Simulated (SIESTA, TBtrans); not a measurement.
# Green-function transport: 11 atomic layers of Ge(001) between CoSi2(001) leads (relaxed at zero bias, lead layers held), part 2 of 3

Aim: how much does the transmission of 11 atomic layers of Ge(001) between CoSi2(001) leads (relaxed at zero bias, lead layers held) hang on the level of theory, and what does each level cost? The current runs along the third cell vector; the first and last atoms are layers of the leads.

SIESTA 5.4.2 and TBtrans 5.4.2; PBE, numerical atomic orbitals (DZP), PseudoDojo norm-conserving files converted to PSML; other levels are named step by step (the session's first sound run).

So far. Step 2 (Relaxation with the leads held): The path lists 9 of the run's 10 geometries; the energy of the last one is missing from the table. From the first geometry to the last the energy changes by -1.44 eV. Step 3 (The electrode): SIESTA lists orbital radii in bohr. The longest on the lead's atoms, 6.84 bohr, is 3.62 Å, so two such orbitals overlap up to 7.24 Å; the nearest atoms of layers two apart are 12.30 Å apart.

### Step 4. The junction at zero bias, case PBE, DZP, periodic

This step: PBE, numerical atomic orbitals (DZP), PseudoDojo norm-conserving files converted to PSML; periodic run of the junction (SIESTA 5.4.2).

System of this step: 11 atomic layers of Ge(001) between CoSi2(001) leads as built, then relaxed. The cell holds 49 atoms: 12 Co, 26 Si and 11 Ge. Cell: a = 3.818 Å, b = 3.818 Å, c = 50.510 Å, α = 90.0°, β = 90.0°, γ = 90.0°. Regions: left electrode layer, 12 atoms (4 Co and 8 Si); scattering region, 25 atoms (4 Co, 10 Si and 11 Ge); right electrode layer, 12 atoms (4 Co and 8 Si). The structure's axis is c.

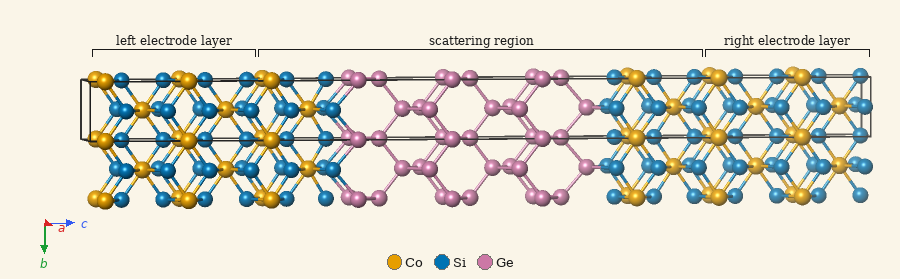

The cell of this step (cobalt orange, silicon blue, germanium pink). 1×2×1 cells are drawn. Some periodic images of atoms are drawn too.

The junction runs as a periodic cell, and its Hamiltonian is saved for the transmission.

File DEV.fdf:

```
SystemLabel DEV
NumberOfAtoms 49
NumberOfSpecies 3
%block ChemicalSpeciesLabel
  1 27 Co
  2 14 Si
  3 32 Ge
%endblock ChemicalSpeciesLabel
LatticeConstant 1.0 Ang
%block LatticeVectors
  3.818377 0.000000 0.000000
  0.000000 3.818377 0.000000
  0.000000 0.000000 50.510000
%endblock LatticeVectors
AtomicCoordinatesFormat Ang
%block AtomicCoordinatesAndAtomicSpecies
  0.000000 0.000000 0.675000 1
  1.909188 0.000000 2.025000 2
  0.000000 1.909188 2.025000 2
  1.909188 1.909188 3.375000 1
  1.909188 0.000000 4.725000 2
  0.000000 1.909188 4.725000 2
  0.000000 0.000000 6.075000 1
  1.909188 0.000000 7.425000 2
  0.000000 1.909188 7.425000 2
  1.909188 1.909188 8.775000 1
  1.909188 0.000000 10.125000 2
  0.000000 1.909188 10.125000 2
  -0.000000 -0.000000 11.438804 1
  1.909188 -0.000000 12.700932 2
  -0.000000 1.909188 12.714858 2
  1.909188 1.909188 14.094694 1
  1.909188 -0.000000 15.248241 2
  -0.000000 1.909188 15.413086 2
  -0.000000 0.000000 17.044623 3
  1.909188 -0.000000 18.696121 3
  1.909188 1.909188 20.191973 3
  -0.000000 1.909188 21.667375 3
  -0.000000 -0.000000 23.128089 3
  1.909188 -0.000000 24.579130 3
  1.909188 1.909188 26.030317 3
  -0.000000 1.909188 27.490927 3
  -0.000000 -0.000000 28.967854 3
  1.909188 -0.000000 30.463460 3
  1.909188 1.909188 32.119263 3
  1.909188 -0.000000 33.919965 2
  -0.000000 1.909188 33.751957 2
  0.000000 -0.000000 35.072303 1
  1.909188 -0.000000 36.479104 2
  -0.000000 1.909188 36.464372 2
  1.909188 1.909188 37.751111 1
  1.909188 -0.000000 39.098431 2
  -0.000000 1.909188 39.082612 2
  0.000000 0.000000 40.385000 1
  1.909188 0.000000 41.735000 2
  0.000000 1.909188 41.735000 2
  1.909188 1.909188 43.085000 1
  1.909188 0.000000 44.435000 2
  0.000000 1.909188 44.435000 2
  0.000000 0.000000 45.785000 1
  1.909188 0.000000 47.135000 2
  0.000000 1.909188 47.135000 2
  1.909188 1.909188 48.485000 1
  1.909188 0.000000 49.835000 2
  0.000000 1.909188 49.835000 2
%endblock AtomicCoordinatesAndAtomicSpecies
XC.Functional GGA
XC.Authors PBE
PAO.BasisSize DZP
PAO.EnergyShift 0.01 Ry
PAO.SplitNorm 0.15
Mesh.Cutoff 300 Ry
ElectronicTemperature 300 K
Spin non-polarized
MaxSCFIterations 200
SCF.MustConverge true
SCF.DM.Tolerance 0.0001
SCF.H.Tolerance 0.001 eV
SCF.Mixer.Method Pulay
SCF.Mixer.Weight 0.05
SCF.Mixer.History 10
WriteMullikenPop 1
%block kgrid.MonkhorstPack
  6 0 0 0.0
  0 6 0 0.0
  0 0 2 0.0
%endblock kgrid.MonkhorstPack
%block TS.Elecs
  Left
  Right
%endblock TS.Elecs
%block TS.Elec.Left
  HS ELEC.TSHS
  DM-init bulk
  chemical-potential Left
  semi-inf-direction -A3
  electrode-position 1
  bulk true
  Eta 0.0001 eV
  Out-of-core true
  tbt.Out-of-core false
%endblock TS.Elec.Left
%block TS.Elec.Right
  HS ELEC.TSHS
  DM-init bulk
  chemical-potential Right
  semi-inf-direction +A3
  electrode-position end -1
  bulk true
  Eta 0.0001 eV
  Out-of-core true
  tbt.Out-of-core false
%endblock TS.Elec.Right
%block TS.ChemPots
  Left
  Right
%endblock TS.ChemPots
%block TS.ChemPot.Left
  mu V/2
  contour.eq
    begin
      C-Left
      T-Left
    end
%endblock TS.ChemPot.Left
%block TS.Contour.C-Left
  part circle
  from -120.0 eV + V/2 to -10 kT + V/2
  points 40
  method g-legendre
%endblock TS.Contour.C-Left
%block TS.Contour.T-Left
  part tail
  from prev to inf
  points 10
  method g-fermi
%endblock TS.Contour.T-Left
%block TS.ChemPot.Right
  mu -V/2
  contour.eq
    begin
      C-Right
      T-Right
    end
%endblock TS.ChemPot.Right
%block TS.Contour.C-Right
  part circle
  from -120.0 eV - V/2 to -10 kT - V/2
  points 40
  method g-legendre
%endblock TS.Contour.C-Right
%block TS.Contour.T-Right
  part tail
  from prev to inf
  points 10
  method g-fermi
%endblock TS.Contour.T-Right
TS.Elecs.Neglect.Principal true
TS.Contours.Eq.Pole 2.5 eV
%block TS.Contours.nEq
  neq
%endblock TS.Contours.nEq
%block TS.Contour.nEq.neq
  part line
  from -|V|/2 - 5 kT to |V|/2 + 5 kT
  delta 0.02 eV
  method mid-rule
%endblock TS.Contour.nEq.neq
Diag.ParallelOverK true
SaveElectrostaticPotential true
DM.UseSaveDM true
SolutionMethod diagon
TS.HS.Save true
```

On the command line:

```sh
$ OMP_NUM_THREADS=1 mpirun -n 8 siesta DEV.fdf > periodic.scf0.out
```

Output:

```text
[set-up: chosen lines alone; mixer, timer, moment and ruler lines and repeats of a warning are left out throughout]
                           *  WELCOME TO SIESTA  *
reinit: Reading from file DEV.fdf
reinit: System Label: DEV
Semicore shell(s) with  8 electrons included in the valence for Co
Semicore shell(s) with 10 electrons included in the valence for Ge
# WARNING: This information might be incomplete!
siesta: System type = bulk
initatomlists: Number of atoms, orbitals, and projectors:     49   764   882
redata: Spin configuration                          = none
redata: Mesh Cutoff                                 =   300.0000 Ry
redata: Max. number of SCF Iter                     =      200
Total number of electrons:   462.000000
siesta: k-grid: Number of k-points = 46
Attempting to read DM from file... Failed...
InitMesh: MESH = 40 x 40 x 540 = 864000
InitMesh: Mesh cutoff (required, used) =   300.000   303.294 Ry
[...]
iscf     Eharris(eV)        E_KS(eV)     FreeEng(eV)     dDmax    Ef(eV) dHmax(eV)
   scf:    1   -78908.701144   -79480.989467   -79481.036882  1.626914 -3.488555 40.931178
   scf:    2   -79501.842494   -79552.126628   -79552.174901  0.354603 -3.803710 86.747586
   scf:    3   -79529.336337   -79610.629109   -79610.662205  0.133611 -3.912620 36.167252
   scf:    4   -79530.620190   -79600.222180   -79600.254320  0.065246 -3.980616 63.235792
   scf:    5   -79649.949938   -79648.796367   -79648.829379  0.043670 -4.010801 33.979622
   scf:    6   -79689.648025   -79679.055791   -79679.083019  0.058059 -4.186563 13.704332
   scf:    7   -79686.201524   -79684.484892   -79684.520922  0.026454 -4.214311  4.999397
   scf:    8   -79684.788853   -79685.024321   -79685.061196  0.016864 -4.243012  3.455753
   scf:    9   -79685.156509   -79685.131389   -79685.167647  0.011428 -4.251402  3.516819
   scf:   10   -79685.467739   -79685.320343   -79685.356082  0.010820 -4.254287  2.350681
   scf:   11   -79685.718793   -79685.539970   -79685.575054  0.016953 -4.257067  0.993764
   scf:   12   -79686.066920   -79685.818658   -79685.853274  0.032857 -4.263960  0.880303
   scf:   13   -79686.158973   -79686.002193   -79686.036651  0.036824 -4.270711  0.663694
   scf:   14   -79686.055863   -79686.031231   -79686.065822  0.009558 -4.272267  0.336579
   scf:   15   -79686.057771   -79686.046002   -79686.080767  0.008643 -4.272586  0.156980
   scf:   16   -79686.050853   -79686.048596   -79686.083438  0.003195 -4.272538  0.102834
   scf:   17   -79686.050958   -79686.050012   -79686.084887  0.002133 -4.272079  0.121701
   scf:   18   -79686.050068   -79686.050123   -79686.085021  0.000146 -4.271957  0.082214
   scf:   19   -79686.050754   -79686.050478   -79686.085396  0.000669 -4.271634  0.035225
   scf:   20   -79686.050738   -79686.050621   -79686.085526  0.000589 -4.271473  0.041184
   scf:   21   -79686.050960   -79686.050806   -79686.085716  0.000664 -4.270919  0.035487
   scf:   22   -79686.050876   -79686.050848   -79686.085755  0.000673 -4.270616  0.028923
   scf:   23   -79686.050949   -79686.050901   -79686.085811  0.000270 -4.270228  0.024291
   scf:   24   -79686.050980   -79686.050946   -79686.085859  0.000359 -4.269601  0.016520
   scf:   25   -79686.050974   -79686.050962   -79686.085879  0.000162 -4.269307  0.012307
   scf:   26   -79686.051019   -79686.050994   -79686.085909  0.000485 -4.268617  0.010148
   scf:   27   -79686.051007   -79686.051001   -79686.085912  0.000092 -4.268474  0.006293
   scf:   28   -79686.051014   -79686.051008   -79686.085914  0.000074 -4.268375  0.004964
   scf:   29   -79686.051019   -79686.051013   -79686.085915  0.000102 -4.268211  0.002985
   scf:   30   -79686.051016   -79686.051015   -79686.085916  0.000043 -4.268192  0.004061
   scf:   31   -79686.051018   -79686.051017   -79686.085916  0.000039 -4.268169  0.002387
   scf:   32   -79686.051020   -79686.051018   -79686.085917  0.000032 -4.268112  0.001921
   scf:   33   -79686.051020   -79686.051019   -79686.085917  0.000040 -4.268033  0.001552
   scf:   34   -79686.051020   -79686.051020   -79686.085917  0.000032 -4.267996  0.001230
   scf:   35   -79686.051019   -79686.051019   -79686.085917  0.000011 -4.267975  0.000503
SCF Convergence by DM+H criterion
max |DM_out - DM_in|         :     0.0000114672
max |H_out - H_in|      (eV) :     0.0005025275
SCF cycle converged after 35 iterations
[...]
siesta: E_KS(eV) =           -79686.0510
[...]
Max    0.549308    constrained
[...]
siesta: Final energy (eV):
siesta:  Band Struct. =  -12304.824928
siesta:       Kinetic =   43422.398911
siesta:       Hartree =   28445.162959
siesta:         Edftu =       0.000000
siesta:       Eso     =       0.000000
siesta:    Ext. field =       0.000000
siesta:         Exch. =  -15917.264150
siesta:         Corr. =    -916.600755
siesta:     Bulk bias =       0.000000
siesta:   Exch.-corr. =  -16833.864905
siesta:  Ion-electron = -100177.378002
siesta:       Ion-ion =  -34542.369982
siesta:       Ekinion =       0.000000
siesta: D3 dispersion =       0.000000
siesta:         Total =  -79686.051019
siesta:         Fermi =      -4.267975
[...]
WARNING: BASIS_ENTHALPY and BASIS_HARRIS_ENTHALPY files are deprecated. They will be removed in future releases.
[...]
Job completed
Job completed
```

The job ended after 7.2 min (8 MPI ranks of Arm Neoverse V1, shared host; peak memory 3.1 GiB).

This step gave:

| Quantity | Value |
| --- | --- |
| free energy | -79686.0859 eV |
| Fermi energy | -4.268 eV |
| orbitals | 764 |
| lead step | -0.03013 eV |

This run is periodic; the leads' self-energies come in only at the next step. Counted from each run's Fermi level, the end layer's on-site energies lie 0.030 eV from those of the bulk electrode, a small step on average. The largest force on an atom between the electrode layers is 0.38 eV/Å.

### Step 5. T(E) at 0 V, case PBE, DZP, periodic

This step: PBE, numerical atomic orbitals (DZP), PseudoDojo norm-conserving files converted to PSML; Hamiltonian of the periodic cell between leads' self-energies (TBtrans 5.4.2).

With the Hamiltonian fixed, the transmission follows on an energy grid along the real axis; no further self-consistency is needed.

File TBT.fdf:

```
TS.Voltage 0 eV
TBT.HS DEV.TSHS
%block TBT.k
  8 0 0 0.0
  0 8 0 0.0
  0 0 1 0.0
%endblock TBT.k
%block TBT.Contour.line
  from -1.02 eV to 1.02 eV
  delta 0.04 eV
  method mid-rule
%endblock TBT.Contour.line
TBT.T.Bulk true
TBT.DOS.Gf true
TBT.T.Eig 3
TBT.Elecs.Eta 0.0001 eV
%include DEV.fdf
```

On the command line:

```sh
$ OMP_NUM_THREADS=1 mpirun -n 8 tbtrans TBT.fdf > periodic.tbt0.out
```

Output:

```text
[set-up: chosen lines alone; mixer, timer, moment and ruler lines and repeats of a warning are left out throughout]
                           *  WELCOME TO TBtrans  *
reinit: Reading from file TBT.fdf
reinit: System Label: DEV
tbt: Number of transport k-points = 34
tbt: Electronic temperature (reference)             =  300.0000 K
tbt: No applied bias
tbt:           >> Electrodes <<
tbt: >> Left
tbt:   Chemical shift                               =    0.000000 eV
tbt:   Electronic temperature                       =  300.000000 K
tbt:   Electrode self-energy imaginary Eta          =  0.1000E-03 eV
tbt: >> Right
tbt:   Chemical shift                               =    0.000000 eV
tbt:   Electronic temperature                       =  300.000000 K
tbt:   Electrode self-energy imaginary Eta          =  0.1000E-03 eV
ts:              >> TBtrans contour <<
 Left principal cell is perfect!
 Right principal cell is perfect!
Region (25): [A]-device
  [ 13 -- 37 ]
  [ 1 -- 12 ]
  [ 13 -- 19 ]
  [ 38 -- 49 ]
  [ 30 -- 37 ]
Region (5): [TRI] device region
tbt: [memory] sum of electrode and sparse: 29.461 MB
tbt: Estimated file size of DEV.TBT.nc: 5.103 MB
[...]
Currents (ensure entire Fermi function window):
Left -> Right, V [V] / I [A]:  0.00000     V /  0.00000     A
Left -> Right, V [V] / P [W]:  0.00000     V /  0.00000     W
```

Run time: 1.9 min. Hardware: 8 MPI ranks; peak memory 0.6 GiB.

This step gave:

| Item | Value |
| --- | --- |
| transmission at the Fermi level | 0.06925 |
| open channels of the lead | 1.296 |
| conductance | 0.06938 G₀ |
| conductance per area | 3.69e13 S/m² |
| thermopower | 16.31 μV/K |

One spin. The transmission by energy, zero at the Fermi level:

```csv
energy (eV),transmission
-1.000,0.153
-0.840,0.220
-0.720,0.277
-0.680,0.263
-0.600,0.241
-0.520,0.203
-0.400,0.178
-0.240,0.117
-0.080,0.0823
0.000,0.0692
0.080,0.0569
0.240,0.0419
0.400,0.0470
0.520,0.0389
0.680,0.0403
0.840,0.0480
1.000,0.0744
```

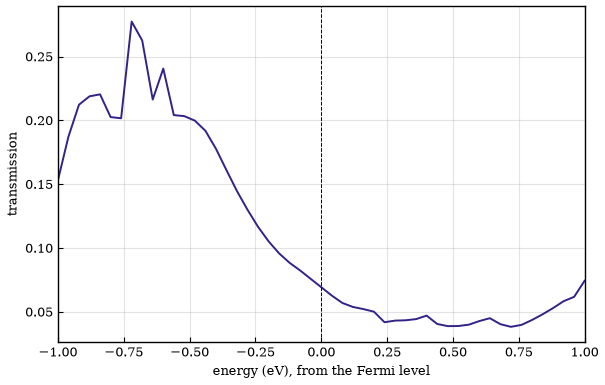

Transmission, plotted against energy.

At the mean Fermi level; k in fractions of b1, b2. Transmission by k:

```csv
k1,k2,weight,t
-0.375,0,0.03125,0.01629
-0.25,0,0.03125,0.04719
-0.125,0,0.03125,0.4762
0,0,0.01562,1.072
0.5,0,0.01562,1.55e-9
-0.375,0.125,0.03125,0.01084
-0.25,0.125,0.03125,0.03749
-0.125,0.125,0.03125,0.1137
0,0.125,0.03125,0.544
0.125,0.125,0.03125,0.1137
0.25,0.125,0.03125,0.03749
0.375,0.125,0.03125,0.01084
0.5,0.125,0.03125,8.94e-11
-0.375,0.25,0.03125,1.05e-12
-0.25,0.25,0.03125,0.0584
-0.125,0.25,0.03125,0.03235
0,0.25,0.03125,0.05417
0.125,0.25,0.03125,0.03235
0.25,0.25,0.03125,0.0584
0.375,0.25,0.03125,1.05e-12
0.5,0.25,0.03125,1.80e-14
-0.375,0.375,0.03125,3.83e-15
-0.25,0.375,0.03125,1.03e-12
-0.125,0.375,0.03125,0.007991
0,0.375,0.03125,0.02042
0.125,0.375,0.03125,0.007991
0.25,0.375,0.03125,1.03e-12
0.375,0.375,0.03125,3.83e-15
0.5,0.375,0.03125,2.06e-15
-0.375,0.5,0.03125,1.88e-15
-0.25,0.5,0.03125,1.43e-14
-0.125,0.5,0.03125,3.39e-11
0,0.5,0.01562,1.49e-9
0.5,0.5,0.01562,3.25e-16
```

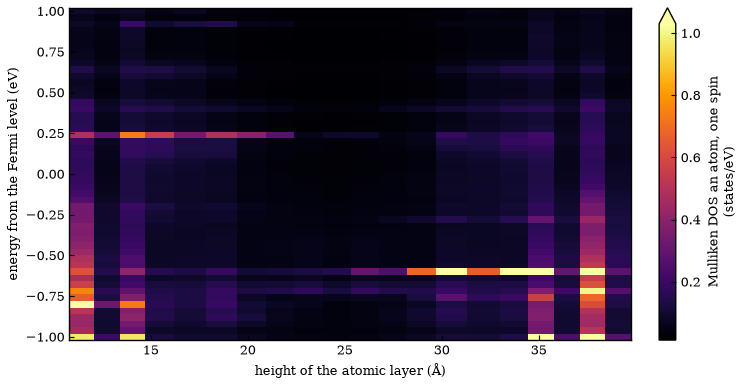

Mulliken DOS an atom, one spin over height of the atomic layer and energy from the Fermi level.

One spin. Open channels of the lead against energy, zero at the Fermi level:

```csv
energy (eV),open channels of the lead
-1.000,1.95
-0.800,1.89
-0.600,2.42
-0.400,2.17
-0.200,1.86
0.000,1.30
0.200,1.30
0.400,1.30
0.600,0.796
0.800,0.750
1.000,0.687
```

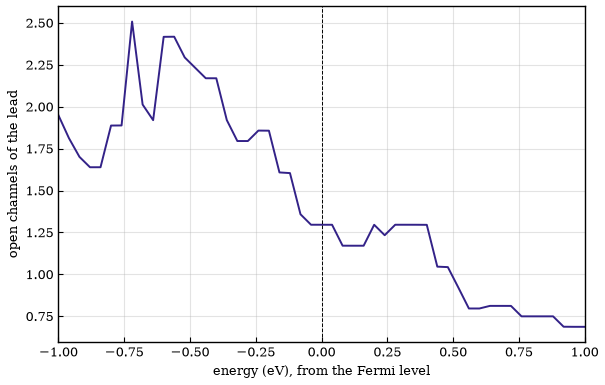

Open channels of the lead, plotted against energy.

One spin; device region. Density of states, device against energy, zero at the Fermi level; read off at these points:

```csv
energy (eV),"density of states, device (states/eV)"
-1.000,7.18
-0.880,3.83
-0.800,6.95
-0.760,5.04
-0.640,3.29
-0.600,12.5
-0.520,3.32
-0.400,2.83
-0.280,3.27
-0.160,2.33
-0.040,2.02
0.000,1.97
0.040,1.95
0.160,2.51
0.240,6.11
0.280,1.80
0.400,2.63
0.520,1.13
0.640,2.10
0.760,0.951
0.880,0.967
1.000,1.27
```

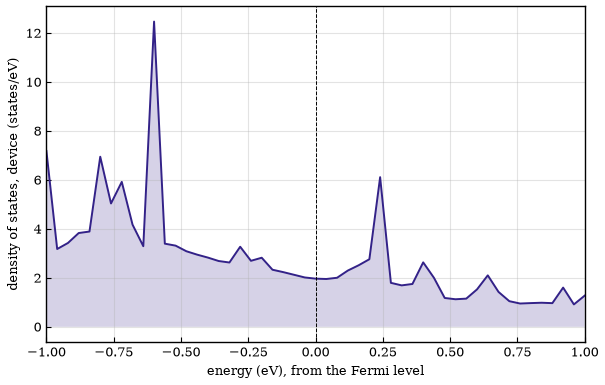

Density of states, device against energy.

The eigenchannel transmission by energy, zero at the Fermi level:

```csv
energy (eV),channel 1,channel 2,channel 3
-1.000,0.100,0.0393,0.0136
-0.880,0.165,0.0421,0.0116
-0.760,0.145,0.0479,0.00910
-0.640,0.156,0.0523,0.00760
-0.520,0.163,0.0335,0.00659
-0.400,0.141,0.0306,0.00598
-0.280,0.0969,0.0276,0.00546
-0.160,0.0674,0.0234,0.00496
-0.040,0.0509,0.0203,0.00465
0.000,0.0454,0.0192,0.00462
0.040,0.0398,0.0183,0.00461
0.160,0.0317,0.0157,0.00470
0.280,0.0261,0.0122,0.00482
0.400,0.0340,0.00901,0.00404
0.520,0.0281,0.00738,0.00342
0.640,0.0354,0.00659,0.00303
0.760,0.0326,0.00606,0.00107
0.880,0.0455,0.00653,9.4e-4
1.000,0.0681,0.00549,8.0e-4
```

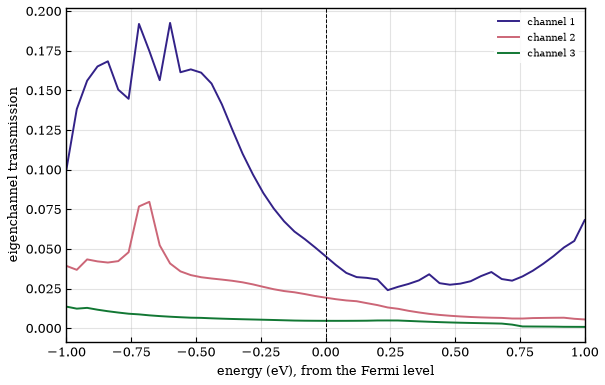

Eigenchannel transmission, plotted against energy.

The conductance is 0.0694 G0. The largest eigenchannels at the Fermi level pass 0.045, 0.019 and 0.0046 (means over the transverse mesh). The thermopower is positive, since T(E) falls through the Fermi level. By hand: With G0 = 2e²/h = 77.48 µS, G = 0.0694 × 77.48 µS = 5.38 µS, a resistance of 186 kΩ a cell. Mott's formula S = −(π²k²T/3e) d ln T/dE has the factor 7.33 µV/K × eV at 300 K; T(−0.05 eV) = 0.07743 and T(+0.05 eV) = 0.06126 give a slope of -2.34 per eV and S ≈ 17.2 µV/K, against 16.3 from the full integral. Per area that is a resistance of 0.0271 Ω µm², or 25.7 fΩ m² once the contact resistance of the lead's 1.296 channels (thermal mean) is taken off.

[end of part 2 of 3]

[Logs are printed without paths, hosts, clocks, repeated set-up lines and the standing remarks that a program may print on its own settings, such as how far it seeks lower states.]

[Hosts, paths, dates, database ids (printed as entryN), source tags and the programs' standing remarks are cut or masked in the printed files.]

[The hand estimate by Mott's formula is printed only where it lies within 25 % of the full integral.]
